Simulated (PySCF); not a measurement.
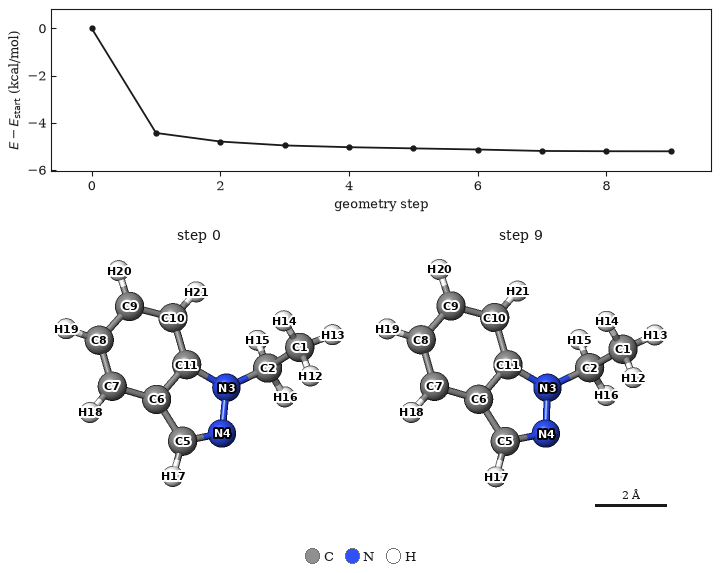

First and last geometry of a relaxation of C9H10N2, with the history of the run. The picture is a ball-and-stick view, seen at a tilt.

The start comes from GFN2-xTB. Its atoms were then displaced at random by about 0.01 Å.

Computed with PBE0-D3(BJ)/def2-SVP geometry optimisation, gas phase in PySCF 2.14.0, density-fitted response routines. 

Q: Read the history and describe the run.

A: It converged. The energy falls by 5.21 kcal/mol in 9 geometry steps. The largest move after the best rigid fit is that of H16, 0.068 Å. Largest moves by element: H 0.068 Å, C 0.064 Å, N 0.054 Å. Near-neighbour distances that change, for instance: C1–H14 1.053 → 1.100 Å, N4–C5 1.272 → 1.316 Å, C8–H19 1.069 → 1.092 Å, C2–N3 1.424 → 1.443 Å. Among the angles between lasting bonds that change: N4–N3–C11 108.7° → 111.9°, H15–C2–H16 110.4° → 107.3°, C2–N3–N4 123.2° → 120.1°. The run took 2.2 min on 2 threads of Intel(R) Xeon(R) Platinum 8488C (shared host).

```tsv
step	E − E(0), kcal/mol
0	0.00
1	-4.43
2	-4.80
3	-4.96
4	-5.03
5	-5.08
6	-5.13
7	-5.19
8	-5.21
9	-5.21
```
